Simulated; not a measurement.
# 1T-PbCl₂ 6 layers: how its atoms lie

1T-PbCl₂ 6 layers; a = 4.351 Å in the plane. This is the relaxed structure, by PBE with D3(BJ) dispersion.

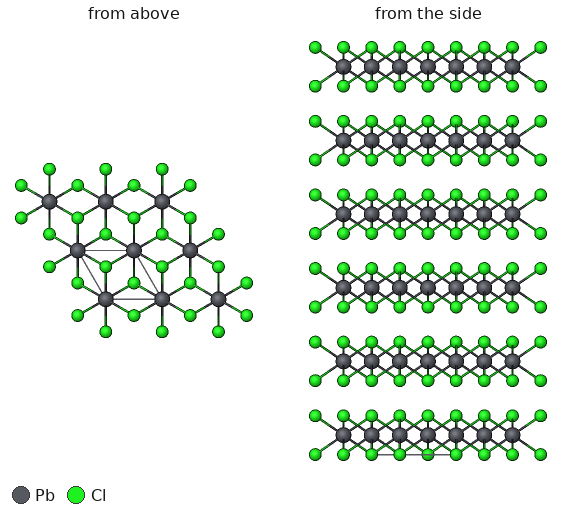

Six layers lie on one another. The gap between them, from the highest nuclei of one to the lowest of the next, measures 2.70, 2.71 or 2.72 Å, and no bonds cross it. The closest atoms on its two sides are 3.70 Å apart. Around each Pb lie six Cl, at the corners of a distorted octahedron, 2.92–2.93 Å away. Seen from above, the upper and lower neighbours of Pb show at different places, turned by about 60°, which tells the octahedron from a prism.

Cost of the run (cell relaxation, PBE-D3(BJ), PbCl2, 18 atoms, k-mesh 12×12×1, cutoff 420 eV): 19 min of wall time on 4 threads of Arm Neoverse V1, shared host.
